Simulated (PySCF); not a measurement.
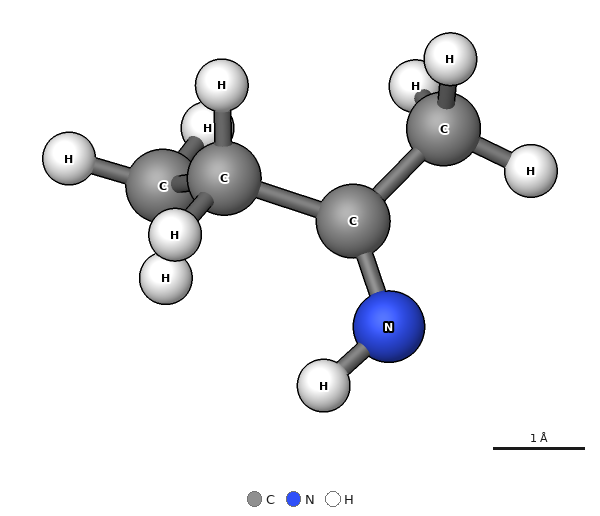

The structure as given in the input (ball-and-stick view, seen at a tilt). Bond lengths as drawn: C–C 1.50 to 1.53 Å, C–H 1.09 Å, C–N 1.26 Å and H–N 1.02 Å.

**Run report: C$_{4}$H$_{9}$N, spin–spin coupling calculation**

System: C$_{4}$H$_{9}$N.
Method: PBE0/pcSseg-1 indirect spin-spin coupling, non-relativistic, gas phase (PySCF 2.14.0).

The geometry comes from this level: GFN2-xTB.

## The input
```
{"job": {"kind": "j", "xc": "PBE0", "basis": "pcSseg-1"}, "charge": 0, "multiplicity": 1}
C      1.487199    -0.751943    -0.308897
C      0.747049     0.317823     0.497131
C     -0.606412     0.595458    -0.118003
C     -1.717918    -0.310224     0.307397
N     -0.856670     1.499664    -0.955582
H      2.475683    -0.925751     0.110845
H      0.939241    -1.691451    -0.297160
H      1.601189    -0.435311    -1.343898
H      1.340692     1.236358     0.502017
H      0.625169    -0.020996     1.527587
H     -1.434952    -1.350450     0.160347
H     -1.923557    -0.163545     1.366729
H     -2.612975    -0.089927    -0.265670
H     -0.064415     2.089822    -1.205008
```

The first line tells a small driver script what to run in PySCF; the rest is the geometry in Å.

Launched with:
```bash
OMP_NUM_THREADS=1 python <driver script> task.json out
```

## What the program printed
```
coarse grid: 10992 points
cycle   1  E = -212.2133981207  dE =  4.147e-01  |g| = 4.729e-01  |ddm| = 3.126e+00
cycle   2  E = -212.1749214710  dE =  3.848e-02  |g| = 6.486e-01  |ddm| = 1.163e+00
cycle   3  E = -212.2659915266  dE = -9.107e-02  |g| = 1.233e-01  |ddm| = 7.020e-01
cycle   4  E = -212.2693945424  dE = -3.403e-03  |g| = 3.034e-02  |ddm| = 1.107e-01
cycle   5  E = -212.2696059986  dE = -2.115e-04  |g| = 3.664e-03  |ddm| = 3.268e-02
cycle   6  E = -212.2696086790  dE = -2.680e-06  |g| = 1.229e-03  |ddm| = 4.559e-03
final grid: 104176 points
cycle   7  E = -212.2974078523  dE = -3.289e-05  |g| = 7.767e-03  |ddm| = 2.409e-02
cycle   8  E = -212.2974049977  dE =  2.855e-06  |g| = 8.509e-03  |ddm| = 1.373e-02
cycle   9  E = -212.2974231980  dE = -1.820e-05  |g| = 3.683e-04  |ddm| = 7.096e-03
cycle  10  E = -212.2974232105  dE = -1.240e-08  |g| = 2.815e-04  |ddm| = 5.350e-04
cycle  11  E = -212.2974232271  dE = -1.663e-08  |g| = 6.724e-05  |ddm| = 2.694e-04
cycle  12  E = -212.2974232280  dE = -9.281e-10  |g| = 1.605e-05  |ddm| = 6.173e-05
```

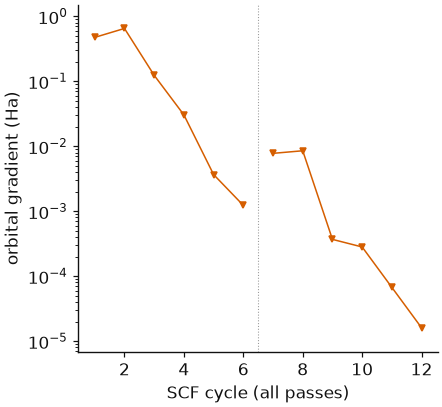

Convergence of the self-consistent field: orbital gradient against the SCF cycle. The dotted line marks the change from a coarse to the final integration grid. The first 6 cycles use a coarse grid, the final grid takes over at cycle 7, and the field converges after 12 cycles in all.

```
converged SCF energy = -212.2974232280

Indirect spin-spin couplings (Hz)
  i      j    bonds     total        FC       PSO       DSO        SD
  0 C    1 C    1     43.628    43.520    -0.071     0.179         -
  0 C    2 C    2     -4.245    -4.055    -0.231     0.040         -
  0 C    3 C    3      0.408     0.390     0.033    -0.016         -
  0 C    4 N    3     -1.744    -1.686    -0.025     0.020    -0.052
  0 C    5 H    1    138.583   136.658     1.327     0.597         -
  0 C    6 H    1    137.480   135.520     1.316     0.644         -
  0 C    7 H    1    139.784   137.885     1.261     0.638         -
  0 C    8 H    2     -5.018    -5.015     0.190    -0.193         -
  0 C    9 H    2     -5.263    -5.281     0.217    -0.199         -
  0 C   10 H    4     -0.625    -0.632    -0.148     0.156         -
  0 C   11 H    4     -0.847    -0.815     0.185    -0.216         -
  0 C   12 H    4     -0.246    -0.205     0.233    -0.274         -
  0 C   13 H    4     -1.449    -1.419     0.024    -0.054         -
  1 C    2 C    1     48.132    49.281    -1.412     0.262         -
  1 C    3 C    2      8.042     8.248    -0.204    -0.002         -
  1 C    4 N    2      3.448     2.870     0.596     0.026    -0.044
  1 C    5 H    2     -3.367    -3.373     0.191    -0.184         -
  1 C    6 H    2     -3.903    -3.935     0.197    -0.164         -
  1 C    7 H    2     -3.765    -3.773     0.170    -0.162         -
  1 C    8 H    1    145.597   143.640     1.076     0.881         -
  1 C    9 H    1    144.364   142.375     1.110     0.880         -
  1 C   10 H    3      0.839     0.872    -0.071     0.039         -
  1 C   11 H    3      0.925     0.937     0.003    -0.016         -
  1 C   12 H    3      5.153     5.233     0.363    -0.444         -
  1 C   13 H    3      7.864     8.048    -0.237     0.052         -
  2 C    3 C    1     60.315    61.662    -1.581     0.233         -
  2 C    4 N    1    -20.245   -26.409     8.126    -0.068    -1.893
  2 C    5 H    3      8.079     8.107     0.336    -0.363         -
  2 C    6 H    3      1.938     1.920    -0.115     0.133         -
  2 C    7 H    3      2.182     2.121    -0.085     0.146         -
  2 C    8 H    2     -4.957    -4.681    -0.262    -0.015         -
  2 C    9 H    2     -4.821    -4.644    -0.190     0.013         -
  2 C   10 H    2     -7.028    -6.903    -0.101    -0.024         -
  2 C   11 H    2     -7.752    -7.688    -0.039    -0.025         -
  2 C   12 H    2     -5.693    -5.298    -0.302    -0.093         -
  2 C   13 H    2     -8.341    -5.052    -2.647    -0.642         -
  3 C    4 N    2    -10.335   -10.660     0.328     0.020    -0.024
  3 C    5 H    4     -0.325    -0.287     0.258    -0.296         -
  3 C    8 H    3      2.910     2.995     0.352    -0.436         -
  3 C    9 H    3      1.284     1.246    -0.054     0.093         -
  3 C   10 H    1    135.519   133.355     1.460     0.704         -
  3 C   11 H    1    136.780   134.636     1.460     0.685         -
  3 C   12 H    1    144.005   142.233     1.097     0.675         -
  3 C   13 H    3     14.892    15.119     0.455    -0.683         -
  4 N    5 H    4     -0.450    -0.469    -0.144     0.148     0.014
  4 N    8 H    3     -0.791    -1.079     0.195     0.036     0.058
  4 N    9 H    3     -0.929    -1.116    -0.050     0.218     0.020
  4 N   10 H    3     -3.973    -4.236     0.050     0.187     0.026
  4 N   11 H    3     -3.351    -3.573     0.047     0.169     0.007
  4 N   12 H    3     -1.801    -2.082     0.285    -0.030     0.026
  4 N   13 H    1    -54.899   -53.398    -1.183    -0.263    -0.054
  5 H    6 H    2    -13.652   -13.483     2.534    -2.703         -
  5 H    7 H    2    -13.497   -13.314     2.543    -2.726         -
  5 H    8 H    3      2.687     2.790     0.338    -0.440         -
  5 H    9 H    3      2.604     2.717     0.435    -0.548         -
  5 H   10 H    5     -0.237    -0.109     0.639    -0.767         -
  5 H   11 H    5     -0.236    -0.074     0.881    -1.044         -
  5 H   12 H    5     -0.202     0.011     1.212    -1.425         -
  6 H    7 H    2    -13.369   -13.230     2.429    -2.567         -
  6 H    8 H    3     11.933    12.343     2.431    -2.841         -
  6 H    9 H    3      2.654     2.741     0.349    -0.436         -
  6 H   10 H    5      0.426     0.044    -1.982     2.363         -
  7 H    8 H    3      2.561     2.658     0.412    -0.509         -
  7 H    9 H    3     11.960    12.372     2.442    -2.854         -
  7 H   11 H    5     -0.219    -0.001     1.132    -1.350         -
  7 H   12 H    5     -0.152     0.001     0.708    -0.861         -
  7 H   13 H    5      0.221     0.121    -0.795     0.895         -
  8 H    9 H    2    -12.364   -12.331     2.178    -2.211         -
  8 H   10 H    4     -0.293    -0.013     1.496    -1.776         -
  8 H   11 H    4     -0.704    -0.516     0.977    -1.165         -
  8 H   12 H    4      1.300     1.584     1.534    -1.818         -
  8 H   13 H    4     -0.842    -0.973    -1.642     1.773         -
  9 H   10 H    4     -0.557    -0.570    -0.287     0.300         -
  9 H   12 H    4      0.440     0.670     1.410    -1.640         -
  9 H   13 H    4     -1.288    -0.969     1.407    -1.726         -
 10 H   11 H    2    -17.223   -17.166     2.466    -2.523         -
 10 H   12 H    2    -13.091   -12.940     2.533    -2.684         -
 10 H   13 H    4     -1.468    -1.017     1.740    -2.190         -
 11 H   12 H    2    -13.894   -13.743     2.543    -2.693         -
 11 H   13 H    4     -2.395    -1.956     1.716    -2.155         -
 12 H   13 H    4     -0.516    -0.044     1.867    -2.340         -
```

## Key numbers

| quantity | value |
| --- | --- |
| outcome | converged |
| total energy | −212.297423 hartree |
| HOMO | −7.09 eV |
| LUMO | 0.33 eV |
| dipole moment | 2.38 D |
| hardware | 1 CPU thread, shared host |
| wall time | 12 s |
| peak memory | 0.62 GiB |

Settings chosen away from the usual ones: PBE0/pcSseg-1.

Hardware used: one thread of Arm Neoverse V1. The machine was shared with other jobs.
